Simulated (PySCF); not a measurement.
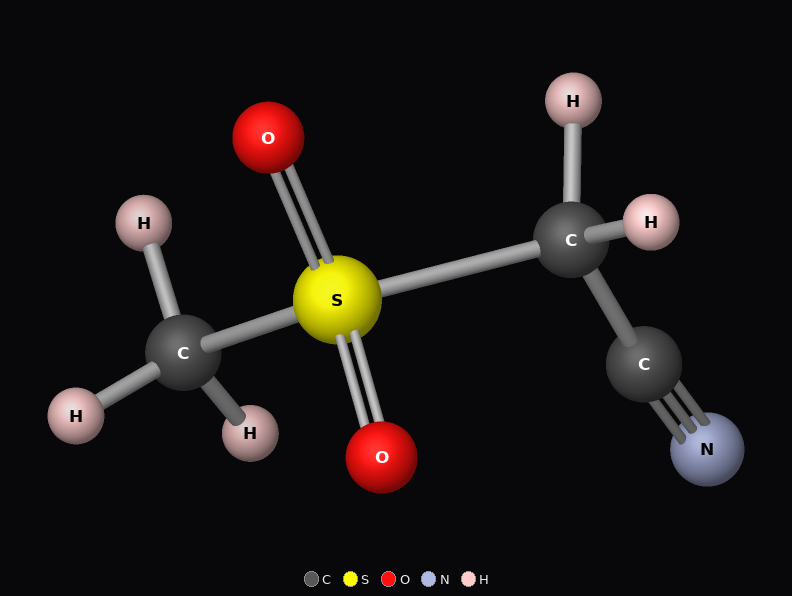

Geometry: a frame of a GFN2-xTB molecular-dynamics simulation, not a minimum. Properties computed with PBE0/pcSseg-1, gas phase (PySCF 2.14.0).

### What is the dipole moment?

3.06 D.

### Estimate the LUMO energy (Kohn–Sham orbital).

−0.97 eV.

### Estimate the HOMO energy (Kohn–Sham orbital).

−8.81 eV.

Cost: the PBE0/pcSseg-1 NMR shielding run behind this (12 atoms in its input) took 16 s of wall time on one thread of Arm Neoverse V1, with a peak memory of 0.74 GiB. The host was shared, so the time is rough.
